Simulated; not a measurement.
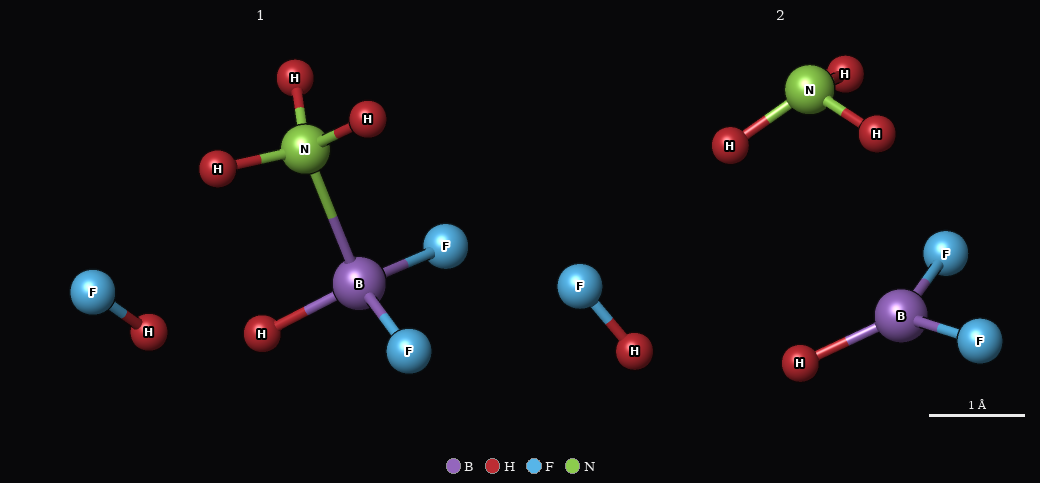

Two geometries of BNH$_{5}$F$_{3}$, drawn at one scale. One is the start of a relaxation, the other its converged end. Style: ball-and-stick. Shown at a tilt.

Computed with RKS PBE/6-31G*. Set-up: no spin polarisation; force threshold 0.03 eV/Å; at most 50 steps.

### Which of the two is the end point?

Structure 1 is the relaxed one. The run was meant to prepare an end point of a later path (reaction) calculation, from a guessed geometry; whether the relaxed structure still is that end point isn't judged here. The largest move after the best rigid fit is that of the N atom, 0.74 Å. Largest moves by element: N 0.74 Å, F 0.59 Å, H 0.46 Å, B 0.45 Å. Some distances before and after: B–N 2.847 → 1.675 Å, B–H 1.175 → 1.251 Å, F–H 0.922 → 0.969 Å, B–F 1.333 → 1.380 Å. New bonds form, among them: B–N (2.85 → 1.68 Å). Bond angles that change, for instance: H–B–F 120.0° → 112.5°, H–B–F 120.3° → 113.4°, F–B–F 118.8° → 115.4°. Over 17 accepted moves (18 points after the start) the energy falls by 1.087 eV. The largest force component goes from 1.2 to 0.029 eV/Å. The line search rejected the trial step at point 1 of the run, counted from 0. The run took 21 s on 2 threads of Intel(R) Xeon(R) 6975P-C (Granite Rapids), with other jobs on the host, peak memory 0.13 GiB.
